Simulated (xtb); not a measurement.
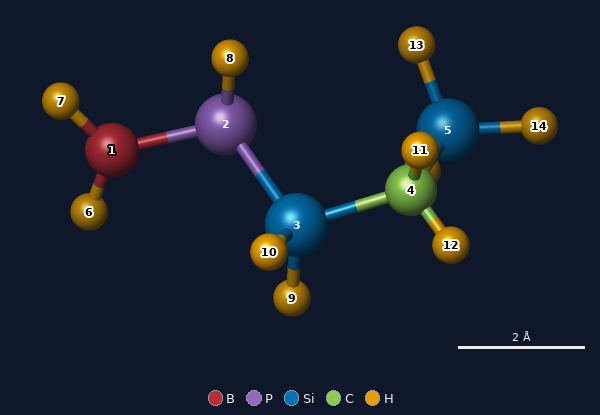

*The structure as given in the input (ball-and-stick view, seen at a tilt; atoms are numbered from 1 in the order of the input).*

Bond lengths as drawn: B–H 1.19 Å, B–P 1.86 Å, C–H 1.10 Å, C–Si 1.90 to 1.92 Å, H–P 1.39 Å, H–Si 1.45 to 1.46 Å and P–Si 2.20 Å.

## Run report: CH$_{10}$BPSi$_{2}$, frequency calculation (part 1 of 2)

- system: CH$_{10}$BPSi$_{2}$
- method: GFN1-xTB (xtb 6.7.1)

The geometry was optimised with GFN1-xTB.

### What the program printed
```
* xtb version 6.7.1
   ID    Z sym.   atoms
    1    5 b      1
    2   15 p      2
    3   14 si     3, 5
    4    6 c      4
    5    1 h      6-15

           -------------------------------------------------
          |                Calculation Setup                |
           -------------------------------------------------

          program call               : xtb --hess --input xtb.inp --gfn 1 --chrg 0 --uhf 0 -- coord
          coordinate file            : coord
          omp threads                :                     1

           -------------------------------------------------
          |                 G F N 1 - x T B                 |
           -------------------------------------------------

      * Hamiltonian:
        H0-scaling (s, p, d)           1.850000    2.250000    2.000000
        zeta-weighting                 0.000000
      * Dispersion:
        s8                             2.400000
        a1                             0.630000
        a2                             5.000000
        s9                             0.000000
      * Repulsion:
        kExp                           1.500000
        rExp                           1.000000
      * Coulomb:
        alpha                          2.000000
        third order                    atomic
        anisotropic                    false
      * Halogen bond correction:
        rad-scale                      1.300000
        damping                        0.440000

          ...................................................
          :                      SETUP                      :
          :.................................................:
          :  # basis functions                  58          :
          :  # atomic orbitals                  55          :
          :  # shells                           33          :
          :  # electrons                        30          :
          :  # halogen bonds                     0          :
          :  max. iterations                   250          :
          :  Hamiltonian                  GFN1-xTB          :
          :  restarted?                      false          :
          :  GBSA solvation                  false          :
          :  PC potential                    false          :
          :  electronic temp.          300.0000000     K    :
          :  accuracy                    1.0000000          :
          :  -> integral cutoff          0.2500000E+02      :
          :  -> integral neglect         0.1000000E-07      :
          :  -> SCF convergence          0.1000000E-05 Eh   :
          :  -> wf. convergence          0.2000000E-04 e    :
          :  Broyden damping             0.4000000          :
          :  net charge                          0          :
          :  unpaired electrons                  0          :
          ...................................................

 iter      E             dE          RMSdq      gap      omega  full diag
   1    -15.3071247 -0.153071E+02  0.665E+00    3.21       0.0  T
   2    -15.3205568 -0.134321E-01  0.413E+00    4.05       1.0  T
   3    -15.0703254  0.250231E+00  0.334E+00    2.46       1.0  T
   4    -15.3657703 -0.295445E+00  0.506E-01    3.27       1.0  T
   5    -15.3701774 -0.440713E-02  0.944E-02    3.42       1.0  T
   6    -15.3703272 -0.149828E-03  0.160E-02    3.41       1.6  T
   7    -15.3703283 -0.109397E-05  0.775E-03    3.41       3.3  T
   8    -15.3703286 -0.312209E-06  0.377E-03    3.41       6.8  T
   9    -15.3703287 -0.284589E-07  0.128E-03    3.41      20.2  T
  10    -15.3703287 -0.216025E-07  0.202E-04    3.41     127.6  T
  11    -15.3703287 -0.110008E-09  0.782E-05    3.41     330.1  T
  12    -15.3703287 -0.729159E-10  0.170E-05    3.41    1516.9  T

   *** convergence criteria satisfied after 12 iterations ***

         #    Occupation            Energy/Eh            Energy/eV
      -------------------------------------------------------------
         1        2.0000           -0.7384168             -20.0933
       ...           ...                  ...                  ...
         9        2.0000           -0.4667977             -12.7022
        10        2.0000           -0.4649170             -12.6510
        11        2.0000           -0.4577380             -12.4557
        12        2.0000           -0.4524637             -12.3122
        13        2.0000           -0.4360508             -11.8655
        14        2.0000           -0.4274907             -11.6326
        15        2.0000           -0.4064780             -11.0608 (HOMO)
        16                         -0.2811490              -7.6505 (LUMO)
        17                         -0.2093644              -5.6971
        18                         -0.1921300              -5.2281
        19                         -0.1853541              -5.0437
        20                         -0.1784905              -4.8570
       ...                                ...                  ...
        55                          1.7124727              46.5988
      -------------------------------------------------------------
                  HL-Gap            0.1253289 Eh            3.4104 eV
             Fermi-level           -0.3438135 Eh           -9.3556 eV

 SCC (total)                   0 d,  0 h,  0 min,  0.037 sec
 SCC setup                      ...        0 min,  0.000 sec (  0.434%)
 Dispersion                     ...        0 min,  0.000 sec (  0.163%)
 classical contributions        ...        0 min,  0.000 sec (  0.064%)
 integral evaluation            ...        0 min,  0.009 sec ( 23.371%)
 iterations                     ...        0 min,  0.011 sec ( 29.922%)
 molecular gradient             ...        0 min,  0.017 sec ( 44.675%)
 printout                       ...        0 min,  0.000 sec (  1.337%)

         :::::::::::::::::::::::::::::::::::::::::::::::::::::
         ::                     SUMMARY                     ::
         :::::::::::::::::::::::::::::::::::::::::::::::::::::
         :: total energy             -15.218108299266 Eh    ::
         :: gradient norm              0.000062730458 Eh/a0 ::
         :: HOMO-LUMO gap              3.410373701423 eV    ::
         ::.................................................::
         :: SCC energy               -15.370328694647 Eh    ::
         :: -> electrostatic           0.007152608879 Eh    ::
         :: repulsion energy           0.158904683908 Eh    ::
         :: dispersion energy         -0.006684288527 Eh    ::
         :: halogen bond corr.         0.000000000000 Eh    ::
         :: add. restraining           0.000000000000 Eh    ::
         :: total charge              -0.000000000000 e     ::
         :::::::::::::::::::::::::::::::::::::::::::::::::::::

           -------------------------------------------------
          |                Numerical Hessian                |
           -------------------------------------------------
step length          :   0.00500
SCC accuracy         :   0.30000
Hessian scale factor :   1.00000
frozen atoms in %    :   0.00000    0
RMS gradient         :   0.00006
estimated CPU  time      0.03 min

writing file <hessian>.

 projected vibrational frequencies (cm⁻¹)
eigval :       -0.00    -0.00    -0.00    -0.00     0.00     0.00
eigval :       31.39    52.60    84.75    95.16   172.67   194.03
eigval :      251.15   409.04   461.89   496.68   527.77   554.33
eigval :      586.96   617.25   667.48   688.60   725.78   753.77
eigval :      759.94   812.02   833.47   858.57   862.10   866.83
eigval :      887.24   890.59   967.88  1199.41  1363.63  2150.63
eigval :     2170.77  2196.66  2203.19  2209.14  2275.73  2511.66
eigval :     2550.44  2866.88  2881.93
           -------------------------------------------------
          |                Property Printout                |
           -------------------------------------------------

    * Orbital Energies and Occupations

         #    Occupation            Energy/Eh            Energy/eV
      -------------------------------------------------------------
         1        2.0000           -0.7384165             -20.0933
       ...           ...                  ...                  ...
         3        2.0000           -0.6144046             -16.7188
         4        2.0000           -0.5798083             -15.7774
         5        2.0000           -0.5540206             -15.0757
         6        2.0000           -0.5166179             -14.0579
         7        2.0000           -0.4974476             -13.5362
         8        2.0000           -0.4793322             -13.0433
         9        2.0000           -0.4667977             -12.7022
        10        2.0000           -0.4649170             -12.6510
        11        2.0000           -0.4577380             -12.4557
        12        2.0000           -0.4524637             -12.3122
        13        2.0000           -0.4360507             -11.8655
        14        2.0000           -0.4274907             -11.6326
        15        2.0000           -0.4064779             -11.0608 (HOMO)
        16                         -0.2811491              -7.6505 (LUMO)
        17                         -0.2093644              -5.6971
        18                         -0.1921300              -5.2281
        19                         -0.1853541              -5.0437
        20                         -0.1784905              -4.8570
        21                         -0.1661904              -4.5223
        22                         -0.1639792              -4.4621
        23                         -0.1314751              -3.5776
        24                         -0.1148430              -3.1250
        25                         -0.0960422              -2.6134
        26                         -0.0794653              -2.1624
       ...                                ...                  ...
        55                          1.7124727              46.5988
      -------------------------------------------------------------
                  HL-Gap            0.1253287 Eh            3.4104 eV
             Fermi-level           -0.3438135 Eh           -9.3556 eV

  Mulliken/CM5 charges         n(s)   n(p)   n(d)
     1b     0.16764 -0.07253   1.011  1.821  0.000
     2p    -0.07199 -0.13254   1.726  3.288  0.058
     3si    0.23751  0.01611   1.260  1.832  0.671
     4c    -0.23758 -0.26737   1.039  3.198  0.000
     5si    0.23330 -0.07133   1.288  1.930  0.548
     6h    -0.08000  0.02553   1.080  0.000  0.000
     7h    -0.07973  0.02536   1.080  0.000  0.000
     8h     0.04664  0.13770   0.953  0.000  0.000
     9h    -0.06822  0.01994   1.068  0.000  0.000
    10h    -0.06992  0.01691   1.070  0.000  0.000
    11h     0.07035  0.12944   0.930  0.000  0.000
    12h     0.07259  0.13140   0.927  0.000  0.000
    13h    -0.07445  0.01346   1.074  0.000  0.000
    14h    -0.07524  0.01117   1.075  0.000  0.000
    15h    -0.07090  0.01676   1.071  0.000  0.000

Wiberg/Mayer (AO) data.
largest (>0.10) Wiberg bond orders for each atom

 ---------------------------------------------------------------------------
     #   Z sym  total        # sym  WBO       # sym  WBO       # sym  WBO
 ---------------------------------------------------------------------------
     1   5 b    3.303 --     2 p    1.193     6 h    0.962     7 h    0.960
                             3 si   0.148
     2  15 p    3.365 --     1 b    1.193     3 si   1.120     8 h    0.905
     3  14 si   4.436 --     2 p    1.120     4 c    1.008     9 h    0.923
                            10 h    0.918     1 b    0.148     5 si   0.137
     4   6 c    3.942 --     5 si   1.047     3 si   1.008    12 h    0.887
                            11 h    0.884
     5  14 si   4.144 --     4 c    1.047    14 h    0.935    13 h    0.935
                            15 h    0.933     3 si   0.137
     6   1 h    0.997 --     1 b    0.962
     7   1 h    0.997 --     1 b    0.960
     8   1 h    1.001 --     2 p    0.905
     9   1 h    0.989 --     3 si   0.923
    10   1 h    0.992 --     3 si   0.918
    11   1 h    0.994 --     4 c    0.884
    12   1 h    0.992 --     4 c    0.887
Molecule has no symmetry elements
It seems to be the C1 point group
    13   1 h    0.990 --     5 si   0.935
    14   1 h    0.989 --     5 si   0.935
    15   1 h    0.989 --     5 si   0.933
```

The xtb run behind this (15 atoms in its input) took 2 s (wall time) on one thread of Intel Xeon at 2.7 GHz. The command was `xtb --hess --input xtb.inp --gfn 1 --chrg 0 --uhf 0 -- coord > run.log`. The host was shared, so the time is rough.
